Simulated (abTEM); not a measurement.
# Electron beams through NaCl along [001]

NaCl, cubic, space group Fm3̄m (No. 225), with a = 5.682 Å. A parallel beam of 200 keV electrons enters along [001]; the intensities behind ever thicker crystals come from a multislice simulation (abTEM) with the atoms at rest. Each diffracted beam stands for itself alone; its equivalents by symmetry are as strong.

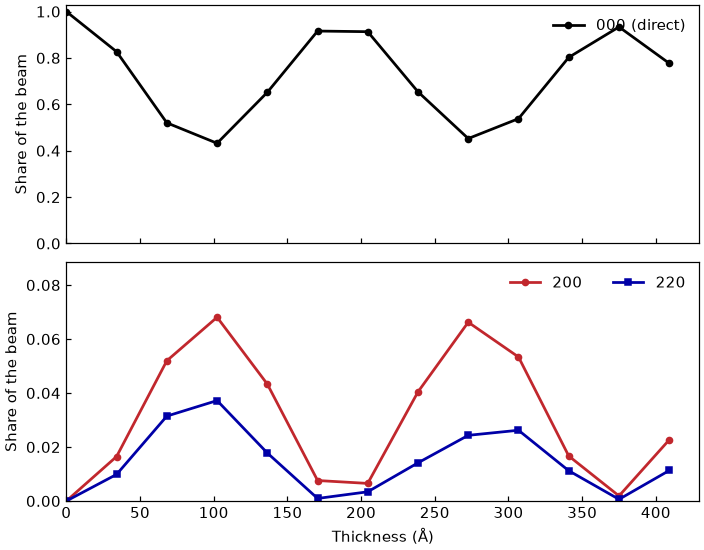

The direct beam falls to 43 % near 102 Å and is back at 92 % near 170 Å. Electrons scatter so strongly that those in the diffracted beams are scattered back again; in thick crystals intensity swings to and fro between the beams. The strongest diffracted beam, 200, reaches 6.8 % at 102 Å.

Measured cost: 16 s on 1 thread of Arm Neoverse N1, shared host (abTEM, diffraction pattern, NaCl).
